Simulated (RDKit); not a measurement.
# CH5BOSe (SMILES CB(O)[SeH]) at UFF

Wanted: a single-point energy of CH5BOSe. Input form: a Python script.

The results are computed with RDKit 2026.09.1.

2 further runs of the same task are left out: 2 set aside as unsound or not needed.

## Step 1: The molecule

CH5BOSe: 9 atoms, total charge 0, spin state singlet. As SMILES, `CB(O)[SeH]`. Geometry: a GFN2-xTB relaxation, a rough one for these elements and not checked as a minimum. This is one conformer, not always the lowest.

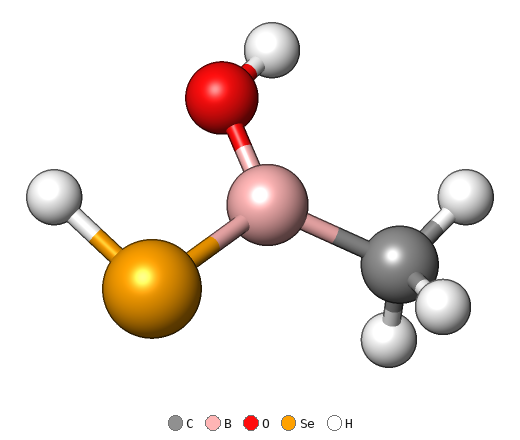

Viewed from a chosen angle; carbon grey, boron pink, oxygen red, selenium orange, hydrogen white.

## Step 2: The energy at UFF

The input, mol.xyz:

```xyz
9

C      0.372220     0.650250    -0.989180
B     -0.141620    -0.173630     0.260400
O      0.548590    -1.102500     0.927220
Se    -1.918180     0.137050     0.997010
H      0.693500     1.644300    -0.677150
H     -0.415130     0.799510    -1.726060
H      1.216530     0.180570    -1.491490
H      1.434180    -1.321570     0.638010
H     -1.790100    -0.813970     2.061240
```

The input, job.py:

```python
import json
import numpy as np
from rdkit import Chem
from rdkit.Chem import AllChem
from rdkit.Chem import rdDetermineBonds

mol = Chem.MolFromXYZFile("mol.xyz")
rdDetermineBonds.DetermineBonds(mol, charge=0)
print("perceived SMILES:", Chem.MolToSmiles(Chem.RemoveHs(mol)))
symbols = [a.GetSymbol() for a in mol.GetAtoms()]
start = mol.GetConformer().GetPositions().copy()

ff = AllChem.UFFGetMoleculeForceField(mol)
e = ff.CalcEnergy()
g = np.array(ff.CalcGrad()).reshape(-1, 3)
print(f"UFF energy {e:.5f} kcal/mol, gradient norm {np.linalg.norm(g):.4f} kcal/mol/angstrom")
json.dump(dict(symbols=symbols, start=start.tolist(), energy=e, gradient=g.tolist()), open("results.json", "w"))
```

Started as:

```sh
python job.py
```

The program printed:

```text
perceived SMILES: CB(O)[SeH]
UFF energy 34.31856 kcal/mol, gradient norm 178.4477 kcal/mol/angstrom
```

Wall time 0.3 s (1 thread of Intel Xeon Platinum 8175M at 2.50GHz (Skylake/Cascade Lake), shared host).

## Step 3: Outcome

At UFF:

| quantity | value |
| --- | --- |
| steric energy (arbitrary zero) | 0.05469 Eh |
| largest force on an atom | 5.421 eV/Å |

The largest force is 5.42 eV/Å: the shape isn't a stationary point for this species at this level.
